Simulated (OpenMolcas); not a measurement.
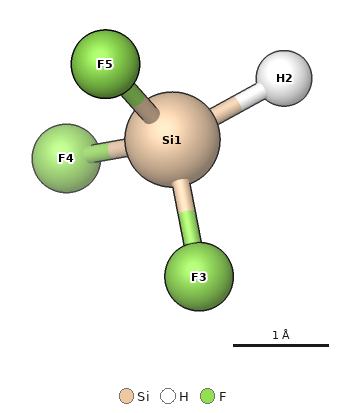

**Figure 1.** The input geometry (ball-and-stick view, seen on its broad side; atoms are numbered from 1 in the order of the input). Bond lengths as drawn: F–Si 1.58 Å and H–Si 1.43 Å.

## Geometry relaxation, with input and output: SiHF$_{3}$ (part 1 of 4)

SiHF$_{3}$, SMILES [H][Si](F)(F)F, computed with CASSCF/6-31G* (OpenMolcas 26.06).

The geometry comes from this level: GFN2-xTB.

### Log
```
--- Start Module: gateway ---

                                              &GATEWAY

                       available to each process: 1.9 GB of memory, 1 thread

++    Symmetry information:
      ---------------------

                    Character Table for C1

                             E
                    a        1  x, y, xy, Rz, z, xz, Ry, yz, Rx, I
--

++    Basis set information:
      ----------------------

      Basis set label: SI.6-31G**....

      Electronic valence basis set:
      ------------------
      Associated Effective Charge  14.000000 au
      Associated Actual Charge     14.000000 au
      Nuclear Model: Point charge

      Shell  nPrim  nBasis  Cartesian Spherical Contaminant
         s      16       4        X
         p      10       3        X
         d       1       1        X

      Basis set label: H.6-31G....

      Electronic valence basis set:
      ------------------
      Associated Effective Charge   1.000000 au
      Associated Actual Charge      1.000000 au
      Nuclear Model: Point charge

      Shell  nPrim  nBasis  Cartesian Spherical Contaminant
         s       4       2        X

      Basis set label: F.6-31G**....

      Electronic valence basis set:
      ------------------
      Associated Effective Charge   9.000000 au
      Associated Actual Charge      9.000000 au
      Nuclear Model: Point charge

      Shell  nPrim  nBasis  Cartesian Spherical Contaminant
         s      10       3        X
         p       4       2        X
         d       1       1        X
--

++    Molecular structure info:
      -------------------------

                    ************************************************
                    **** Cartesian Coordinates / bohr, angstrom ****
                    ************************************************

     Center  Label                x              y              z                     x              y              z
        1      SI1              0.000000       0.000000       0.000000              0.000000       0.000000       0.000000
        2      H2               0.000000       0.000000       2.697257              0.000000       0.000000       1.427327
        3      F3               2.745549       0.000000      -1.174170              1.452882       0.000000      -0.621344
        4      F4              -1.371122       2.371837      -1.187409             -0.725567       1.255122      -0.628350
        5      F5              -1.370117      -2.374546      -1.183248             -0.725035      -1.256556      -0.626148

                    ***************************************
                    *    InterNuclear Distances / bohr    *
                    ***************************************

               1 SI1           2 H2            3 F3            4 F4            5 F5
    1 SI1      0.000000
    2 H2       2.697257        0.000000
    3 F3       2.986087        4.746155        0.000000
    4 F4       2.985888        4.753548        4.751081        0.000000
    5 F5       2.985928        4.751211        4.751553        4.746386        0.000000

                    *******************************************
                    *    InterNuclear Distances / angstrom    *
                    *******************************************

               1 SI1           2 H2            3 F3            4 F4            5 F5
    1 SI1      0.000000
    2 H2       1.427327        0.000000
    3 F3       1.580169        2.511557        0.000000
    4 F4       1.580064        2.515469        2.514164        0.000000
    5 F5       1.580085        2.514233        2.514414        2.511679        0.000000

                    **************************************
                    *    Valence Bond Angles / degree    *
                    **************************************
                          Atom centers                 Phi
                      2 H2       1 SI1      3 F3       113.15
                      2 H2       1 SI1      4 F4       113.43
                      2 H2       1 SI1      5 F5       113.35
                      3 F3       1 SI1      4 F4       105.42
                      3 F3       1 SI1      5 F5       105.43
                      4 F4       1 SI1      5 F5       105.27
--

            Nuclear Potential Energy            188.62786504 au

--- Stop Module: gateway /rc=_RC_ALL_IS_WELL_ ---

>>> COPY step2.RasOrb step13.RasOrb

>>> EXPORT MOLCAS_MAXITER = 40

--- Start Module: seward ---

                                              &SEWARD

                       available to each process: 1.9 GB of memory, 1 thread

               SEWARD will generate:
                  Multipole Moment integrals up to order  2
                  Kinetic Energy integrals
                  Nuclear Attraction integrals (point charge)
                  One-Electron Hamiltonian integrals
                  Velocity integrals
                  Orbital angular momentum around (  0.0010  -0.0006  -0.7517 )
                  Velocity quadrupole around (  0.0010  -0.0006  -0.7517 )
                  RI decomposed two-electron repulsion integrals stored Cholesky style
                   - acCD auxiliary basis
                   - CD Threshold:   1.00E-04

                   Integrals are discarded if absolute value <: 1.00E-14
                   Integral cutoff threshold is set to       <: 1.00E-16

            Nuclear Potential Energy            188.62786504 au

      Basis set specifications :
      Symmetry species         a
      Basis functions           66

--- Stop Module: seward /rc=_RC_ALL_IS_WELL_ ---

--- Start Module: rasscf ---

                                              &RASSCF

                       available to each process: 1.9 GB of memory, 1 thread

      Header of the ONEINT file:
      --------------------------

      OrdInt status: non-squared

      Cartesian coordinates in angstrom:
      -----------------------------------------------------
      No.  Label        X            Y            Z
      -----------------------------------------------------
       1   SI1        0.00000000   0.00000000   0.00000000
       2   H2         0.00000000   0.00000000   1.42732700
       3   F3         1.45288186   0.00000000  -0.62134401
       4   F4        -0.72556670   1.25512228  -0.62834963
       5   F5        -0.72503456  -1.25655579  -0.62614777
      -----------------------------------------------------
      Nuclear repulsion energy =  188.62786504

++    Wave function specifications:
      -----------------------------

      Number of closed shell electrons          34
      Number of electrons in active shells       8
      Max number of holes in RAS1 space          0
      Max nr of electrons in RAS3 space          0
      Number of inactive orbitals               17
      Number of active orbitals                  7
      Number of secondary orbitals              42
      Spin quantum number                      0.0
      State symmetry                             1
--

++    Orbital specifications:
      -----------------------

      Symmetry species                           1
                                                 a
      Frozen orbitals                            0
      Inactive orbitals                         17
      Active orbitals                            7
      RAS1 orbitals                              0
      RAS2 orbitals                              7
      RAS3 orbitals                              0
      Secondary orbitals                        42
      Deleted orbitals                           0
      Number of basis functions                 66
--

++    CI expansion specifications:
      ----------------------------

      Number of CSFs                           490
      Number of spin combinations              630
      Number of determinants                  1225
      Number of root(s) required                 1
      Root chosen for geometry opt.              1
      CI root used                               1

      highest root included in the CI            1
      max. size of the explicit Hamiltonian    200
--

++    Optimization specifications:
      ----------------------------

      RASSCF algorithm: LK RI/DF
      Maximum number of macro iterations       200
      Maximum number of SX iterations          100
      Threshold for RASSCF energy            1.000E-08
      Threshold for max MO rotation          1.000E-01
      Threshold for max BLB element          1.000E-04
      Level shift parameter                  5.000E-01
      Make Quasi-Newton update
--

      The MO-coefficients are taken from the file:
      step13.RasOrb
      Title: RASSCF average (pseudo-natural) orbitals

      Total molecular charge    0.00

      ************************************************************************************************************************
      *                                            Wave function control section                                             *
      ************************************************************************************************************************

                                         RASSCF iterations: Energy and convergence statistics
                                         ----------------------------------------------------

          iter iter root      energy       change     param      element    value   shift minimum  type update hh:mm:ss
 Nr of preliminary CI iterations:   3
        1   1    5    1  -588.08294309    0.00E+00  -9.80E-05   20  34 1  2.86E-05   0.00   0.00    SX    NO    0:00:00
        2   1    4    1  -588.08294310   -8.35E-09   2.69E-05   21  43 1  7.98E-06   0.00   0.00    SX    NO    0:00:00
        3   1    4    1  -588.08294310   -7.41E-10  -2.06E-05   20  27 1 -1.89E-06   0.00   0.00    SX    NO    0:00:00
        4   5    5    1  -588.08294353   -4.30E-07*  5.67E-05   21  35 1 -2.23E-05   0.00   0.00    SX    NO    0:00:00
        5   1    5    1  -588.08294353   -3.59E-09  -3.62E-05   16  44 1  1.28E-05   0.00   1.25    QN   YES    0:00:00
      Convergence after  5 iterations
        6   3    5    1  -588.08294353   -2.00E-09  -3.62E-05   21  41 1  6.98E-06   0.00   1.25    QN   YES    0:00:00

      ************************************************************************************************************************
                                                      Wave function printout:
                       occupation of active orbitals, and spin coupling of open shells (u,d: Spin up or down)
      ************************************************************************************************************************

      Note: transformation to natural orbitals
      has been made, which may change the order of the CSFs.

      printout of CI-coefficients larger than  0.05 for root  1
      energy=    -588.082944
      conf/sym  1111111     Coeff  Weight
             1  2222000  -0.98853 0.97720
           185  0222002   0.05360 0.00287

      Natural orbitals and occupation numbers for root  1
      sym 1:   1.982996   1.987305   1.985457   1.998219   0.011918   0.015439   0.018666

      ************************************************************************************************************************
      *                                                    Final results                                                     *
      ************************************************************************************************************************

++    Final optimization conditions:
      ------------------------------

      Average CI energy                            -588.08294353
      RASSCF energy for state  1                   -588.08294353
      Super-CI energy                                -0.00000000
      RASSCF energy change                            0.00000000
      Max change in MO coefficients              -7.502E-05
      Max non-diagonal density matrix element    -3.616E-05
      Maximum BLB matrix element                  6.980E-06
      (orbital pair  21,  41 in symmetry   1)
      Norm of electronic gradient            1.969E-05
--

      Final state energy(ies):
      ------------------------

::    RASSCF root number  1 Total energy:   -588.08294353
      Von Neumann Entropy (Root   1) =  0.19423

      Mulliken population analysis for root number:  1
      -----------------------------------------------

++    Molecular charges:
      ------------------

      Mulliken charges per centre
      ---------------------------

                SI1     H2      F3      F4      F5
      Total   12.4722  1.1374  9.4888  9.4584  9.4432

      N-E      1.5278 -0.1374 -0.4888 -0.4584 -0.4432

      Total electronic charge=   42.000000

      Total            charge=   -0.000000
--

      Expectation values of various properties for root number:  1
      -----------------------------------------------------------

++    Molecular properties:
      ---------------------

      Charge (e):
                      =   -0.0000
      Dipole Moment (debye):
      Origin of the operator (angstrom)=    0.0005   -0.0003   -0.3978
                   X= -1.3822E-01               Y= -6.3601E-02               Z=  2.0211E+00           Total=  2.0269E+00
      Quadrupole Moment (debye*angstrom):
      Origin of the operator (angstrom)=    0.0005   -0.0003   -0.3978
                  XX= -2.9111E+01              XY=  7.6106E-02              XZ=  3.7495E-02              YY= -2.8798E+01
                  YZ=  4.4021E-02              ZZ= -2.5148E+01
      In traceless form (debye*angstrom)
                  XX= -2.1381E+00              XY=  1.1416E-01              XZ=  5.6243E-02              YY= -1.6687E+00
                  YZ=  6.6032E-02              ZZ=  3.8068E+00
--

      Average orbitals are written to the RASORB file
      Natural orbitals for root   1 are written to the RASORB.1 file
      Spin density orbitals for root   1 are written to the SPDORB.1 file

--- Stop Module: rasscf /rc=_RC_ALL_IS_WELL_ ---
--- Module rasscf spent 1 second ---

--- Start Module: slapaf ---

                                              &SLAPAF

                       available to each process: 1.9 GB of memory, 1 thread

--- Stop Module: slapaf /rc=_RC_INVOKED_OTHER_MODULE_ ---

--- Start Module: alaska ---

                                              &ALASKA

                       available to each process: 1.9 GB of memory, 1 thread

                     Threshold for contributions to the gradient: 1.000E-07

                    ********************************************
                    * Symmetry Adapted Cartesian Displacements *
                    ********************************************

           Irreducible representation : a
           Basis function(s) of irrep: x, y, xy, Rz, z, xz, Ry, yz, Rx, I

 Basis Label        Type   Center Phase
   1   SI1          x         1     1
   2   SI1          y         1     1
   3   SI1          z         1     1
   4   H2           x         2     1
   5   H2           y         2     1
   6   H2           z         2     1
   7   F3           x         3     1
   8   F3           y         3     1
   9   F3           z         3     1
  10   F4           x         4     1
  11   F4           y         4     1
  12   F4           z         4     1
  13   F5           x         5     1
  14   F5           y         5     1
  15   F5           z         5     1

                     No automatic utilization of translational and rotational invariance of the energy is employed.

 RI-ERI gradients!

 **************************************************
 *              Molecular gradients               *
 **************************************************

  Irreducible representation: a
 ------------------------------------------------------------------------------------------
                              X                       Y                       Z
 ------------------------------------------------------------------------------------------
  SI1              -1.00836442555305E-02   -2.11099192095759E-03    2.82547944772489E-02
  H2               -2.43711656503976E-04   -2.01331266993614E-05   -1.02748120426766E-02
  F3                2.49075962390322E-03   -3.14679697122058E-05   -9.11361214190620E-03
  F4                3.27839441436772E-03   -5.62418751239591E-03   -4.97468075651142E-03
  F5                4.55820187378997E-03    7.78678052977710E-03   -3.89168953615027E-03
```

Timing: the OpenMolcas run behind this (5 atoms in its input) took 20 s of wall time on one thread of Intel Xeon Platinum 8488C (Sapphire Rapids). The command was `pymolcas step13.input > step13.log`. The host was shared with other jobs.
